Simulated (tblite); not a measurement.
Run report: C7H13NO, saddle-point search

- system: C7H13NO
- method: GFN2-xTB saddle search (eigenvector following) and harmonic vibrations, gas phase (tblite 0.8.0)

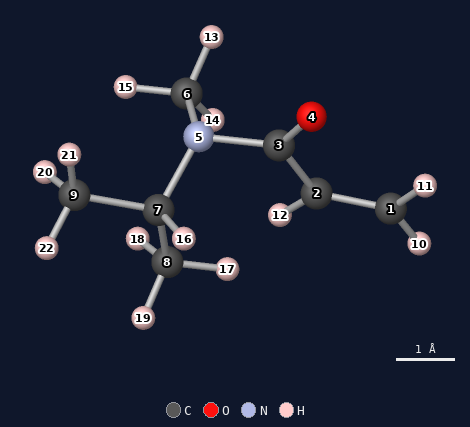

Figure 1. The structure as given in the input (ball-and-stick view, seen on its broad side; atoms are numbered from 1 in the order of the input).

### Input file
```
{"job": {"xc": "GFN2-xTB", "basis": "xTB", "kind": "saddle"}, "charge": 0, "multiplicity": 1}
C      3.327807     0.693286    -1.282073
C      2.176872     0.051356    -1.124050
C      1.291125     0.326143     0.024876
O      1.532359     1.133304     0.887564
N      0.104133    -0.481722    -0.006879
C     -0.728041    -0.118174    -1.142609
C      0.420561    -1.909669     0.128435
C      0.946699    -2.576970    -1.144260
C     -0.803374    -2.645616     0.672964
H      3.987587     0.507055    -2.112600
H      3.635996     1.435915    -0.563062
H      1.824494    -0.699063    -1.815280
H     -1.021379     0.925692    -1.022927
H     -0.217721    -0.227445    -2.107229
H     -1.625214    -0.731916    -1.135663
H      1.208403    -1.952208     0.892676
H      1.775873    -2.003835    -1.552570
H      0.163359    -2.651605    -1.895012
H      1.298348    -3.579182    -0.911859
H     -1.579597    -2.725816    -0.083546
H     -1.205667    -2.114821     1.531492
H     -0.520516    -3.649363     0.979145
```

The first line tells a small driver script what to run in tblite; the rest is the geometry in Å.

Launched with:
```bash
OMP_NUM_THREADS=1 python <driver script> task.json out
```

### Output
```
step      E/eV     max force
  0    -776.51949   1.5207
  1    -776.71565   1.1145
  2    -776.86935   0.8452
  3    -776.98998   0.6597
  4    -777.04878   0.5195
  5    -777.09277   0.4826
  6    -777.11974   0.2071
  7    -777.12344   0.4182
  8    -777.12593   0.1199
  9    -777.12749   0.1364
 10    -777.12790   0.1474
 11    -777.12929   0.0469
 12    -777.13079   0.0418
 13    -777.13216   0.0645
 14    -777.13255   0.1323
 15    -777.13278   0.0429
 16    -777.13348   0.0192
 17    -777.13395   0.0592
 18    -777.13377   0.0041
lowest wavenumbers (cm-1): -130.5 31.6 60.7 169.2 176.0 196.2
```

### Trajectory as extended XYZ (Å, eV, eV/Å), 5 of the 12 frames kept, from step=0 to step=18
```
22
Properties=species:S:1:pos:R:3:forces:R:3 step=0 energy=-776.51949
C     3.3278    0.6933   -1.2821    0.0320   0.0250   0.0230
C     2.1769    0.0514   -1.1240    0.5050   0.8990  -0.1600
C     1.2911    0.3261    0.0249    0.0710   0.0790   0.0200
O     1.5324    1.1333    0.8876   -0.3150  -0.4300  -0.2390
N     0.1041   -0.4817   -0.0069   -0.1810   0.0450   0.1930
C    -0.7280   -0.1182   -1.1426    0.0170   0.0530   0.1950
C     0.4206   -1.9097    0.1284   -0.0140   0.1690   0.1570
C     0.9467   -2.5770   -1.1443   -0.1510  -0.6020   0.0320
C    -0.8034   -2.6456    0.6730    0.0110  -0.0150  -0.0060
H     3.9876    0.5071   -2.1126    0.0260   0.0010  -0.0170
H     3.6360    1.4359   -0.5631    0.0280  -0.0140   0.0050
H     1.8245   -0.6991   -1.8153    0.3760   1.4030  -0.2720
H    -1.0214    0.9257   -1.0229    0.0000  -0.0360  -0.0080
H    -0.2177   -0.2274   -2.1072   -0.1260   0.0320  -0.0950
H    -1.6252   -0.7319   -1.1357    0.0130   0.0050   0.0060
H     1.2084   -1.9522    0.8927   -0.0220  -0.0100   0.0020
H     1.7759   -2.0038   -1.5526   -0.1760  -1.5000   0.1780
H     0.1634   -2.6516   -1.8950   -0.0470  -0.0420  -0.0100
H     1.2983   -3.5792   -0.9119   -0.0710  -0.0610   0.0230
H    -1.5796   -2.7258   -0.0835   -0.0030   0.0000  -0.0030
H    -1.2057   -2.1148    1.5315    0.0270   0.0070  -0.0250
H    -0.5205   -3.6494    0.9791   -0.0020  -0.0070   0.0020
22
Properties=species:S:1:pos:R:3:forces:R:3 step=4 energy=-777.04878
C     3.4163    0.7009   -1.2119   -0.3000  -0.0640   0.0890
C     2.1852    0.1864   -1.2351    0.3730   0.2780  -0.0840
C     1.2747    0.3387   -0.0722    0.0390  -0.0060  -0.0500
O     1.4965    1.0785    0.8495   -0.0030  -0.0610  -0.0120
N     0.1090   -0.4923   -0.0822   -0.0540   0.0130  -0.0550
C    -0.8130   -0.1406   -1.1454    0.0460  -0.0200   0.0280
C     0.4316   -1.9052    0.1109    0.0040   0.0210   0.0250
C     0.9393   -2.6326   -1.1406   -0.0260  -0.1420   0.0100
C    -0.7719   -2.6335    0.7071   -0.0240  -0.0130   0.0110
H     4.1200    0.5516   -2.0149   -0.0230   0.0250   0.0080
H     3.7516    1.2901   -0.3642   -0.1170  -0.1550  -0.1760
H     1.8259   -0.4197   -2.0625    0.1710   0.4840   0.0800
H    -1.1110    0.8983   -0.9993    0.0170  -0.0120   0.0010
H    -0.3995   -0.2388   -2.1601   -0.0320  -0.0210   0.0250
H    -1.7012   -0.7621   -1.0632    0.0140  -0.0190   0.0040
H     1.2346   -1.9103    0.8593   -0.0110  -0.0040   0.0200
H     1.8578   -2.1734   -1.5023   -0.0720  -0.3570   0.0580
H     0.1888   -2.6131   -1.9297    0.0280   0.0000   0.0220
H     1.1469   -3.6726   -0.8963   -0.0150   0.0310   0.0050
H    -1.5414   -2.7984   -0.0439    0.0100   0.0100   0.0240
H    -1.1894   -2.0456    1.5202    0.0000  -0.0210  -0.0240
H    -0.4589   -3.6009    1.0942   -0.0260   0.0330  -0.0120
22
Properties=species:S:1:pos:R:3:forces:R:3 step=9 energy=-777.12749
C     3.4729    0.7026   -1.0972   -0.0290   0.0010   0.0090
C     2.2247    0.2754   -1.2403    0.0200   0.0260   0.0000
C     1.2454    0.3877   -0.1290    0.0150   0.0480   0.0740
O     1.3690    1.1770    0.7718   -0.0060  -0.1040  -0.0880
N     0.1302   -0.5082   -0.1551    0.0190   0.0170  -0.0070
C    -0.8463   -0.1797   -1.1697   -0.0110   0.0030  -0.0090
C     0.4652   -1.9122    0.0586   -0.0010  -0.0100   0.0030
C     0.8676   -2.7034   -1.1945    0.0070  -0.0040  -0.0010
C    -0.7071   -2.6025    0.7617   -0.0050   0.0070  -0.0050
H     4.2135    0.6034   -1.8739   -0.0110   0.0110   0.0020
H     3.7869    1.1634   -0.1734   -0.0150  -0.0170  -0.0250
H     1.8865   -0.1964   -2.1519    0.0120   0.0470   0.0180
H    -1.1445    0.8601   -1.0267    0.0140  -0.0280  -0.0160
H    -0.4867   -0.2986   -2.2034   -0.0050  -0.0020   0.0240
H    -1.7236   -0.8083   -1.0281    0.0250   0.0190  -0.0130
H     1.3161   -1.9024    0.7521   -0.0150  -0.0040  -0.0080
H     1.8080   -2.3429   -1.6076   -0.0460  -0.0310   0.0160
H     0.0940   -2.6391   -1.9573    0.0180  -0.0050   0.0270
H     0.9958   -3.7504   -0.9288    0.0020   0.0230  -0.0030
H    -1.5202   -2.7953    0.0655    0.0130   0.0080   0.0180
H    -1.0741   -1.9723    1.5671    0.0060  -0.0100  -0.0130
H    -0.3811   -3.5524    1.1776   -0.0070   0.0050  -0.0030
22
Properties=species:S:1:pos:R:3:forces:R:3 step=13 energy=-777.13216
C     3.4917    0.7720   -1.0152   -0.0620  -0.0170   0.0050
C     2.2711    0.2820   -1.1938    0.0620   0.0170   0.0000
C     1.2399    0.3803   -0.1291    0.0010   0.0040   0.0020
O     1.3061    1.1819    0.7654   -0.0020  -0.0090  -0.0070
N     0.1395   -0.5282   -0.2001    0.0010   0.0020  -0.0070
C    -0.8181   -0.1969   -1.2306    0.0010  -0.0040   0.0000
C     0.4703   -1.9325    0.0166   -0.0020  -0.0090  -0.0040
C     0.7561   -2.7568   -1.2461   -0.0020   0.0220   0.0040
C    -0.6594   -2.5814    0.8229   -0.0080   0.0100  -0.0070
H     4.2600    0.7055   -1.7679   -0.0060   0.0000   0.0040
H     3.7524    1.2551   -0.0862   -0.0170  -0.0160  -0.0290
H     1.9851   -0.2100   -2.1128    0.0170   0.0140   0.0280
H    -1.1043    0.8474   -1.1050    0.0000   0.0000  -0.0010
H    -0.4411   -0.3325   -2.2556   -0.0010   0.0000   0.0060
H    -1.7056   -0.8126   -1.0985    0.0070   0.0040  -0.0010
H     1.3727   -1.9285    0.6419   -0.0150  -0.0050  -0.0110
H     1.6276   -2.3838   -1.7791   -0.0180  -0.0010   0.0070
H    -0.1009   -2.7485   -1.9158    0.0100   0.0010   0.0130
H     0.9539   -3.7863   -0.9598    0.0020  -0.0100   0.0040
H    -1.5450   -2.7195    0.2065    0.0230   0.0080   0.0180
H    -0.9169   -1.9480    1.6676    0.0110  -0.0160  -0.0230
H    -0.3431   -3.5535    1.1923   -0.0040   0.0030   0.0000
22
Properties=species:S:1:pos:R:3:forces:R:3 step=18 energy=-777.13377
C     3.4876    0.8180   -0.9965   -0.0030   0.0000   0.0010
C     2.2891    0.2777   -1.1717    0.0040   0.0010   0.0000
C     1.2459    0.3654   -0.1180    0.0000   0.0000   0.0010
O     1.3055    1.1528    0.7894    0.0000  -0.0010   0.0000
N     0.1434   -0.5375   -0.2143    0.0000   0.0000  -0.0010
C    -0.7934   -0.2013   -1.2617    0.0010   0.0000   0.0000
C     0.4670   -1.9436    0.0045    0.0000  -0.0010   0.0000
C     0.7074   -2.7772   -1.2600   -0.0010   0.0000   0.0000
C    -0.6466   -2.5738    0.8457   -0.0010   0.0010   0.0000
H     4.2651    0.7612   -1.7402    0.0000   0.0010   0.0000
H     3.7185    1.3356   -0.0793   -0.0020   0.0000  -0.0020
H     2.0321   -0.2490   -2.0787    0.0020   0.0000   0.0020
H    -1.0771    0.8443   -1.1410    0.0000   0.0000   0.0000
H    -0.3989   -0.3389   -2.2796    0.0000   0.0000   0.0000
H    -1.6860   -0.8127   -1.1455    0.0010   0.0000  -0.0010
H     1.3866   -1.9470    0.6035   -0.0010  -0.0010  -0.0010
H     1.5426   -2.3938   -1.8406   -0.0020  -0.0010   0.0000
H    -0.1811   -2.7941   -1.8863    0.0000   0.0000   0.0010
H     0.9406   -3.7992   -0.9720   -0.0010   0.0000   0.0000
H    -1.5602   -2.6707    0.2648    0.0020   0.0010   0.0020
H    -0.8491   -1.9488    1.7105    0.0010  -0.0020  -0.0020
H    -0.3469   -3.5620    1.1847   -0.0010   0.0010   0.0000
```

### Key numbers

| quantity | value |
| --- | --- |
| outcome | converged |
| total energy | −777.1338 eV |
| point group | C1 |
| hardware | 1 CPU thread, shared host |
| wall time | 15 s |
| peak memory | 0.2 GiB |

Hardware used: one thread of Arm Neoverse N1. The machine was shared with other jobs.
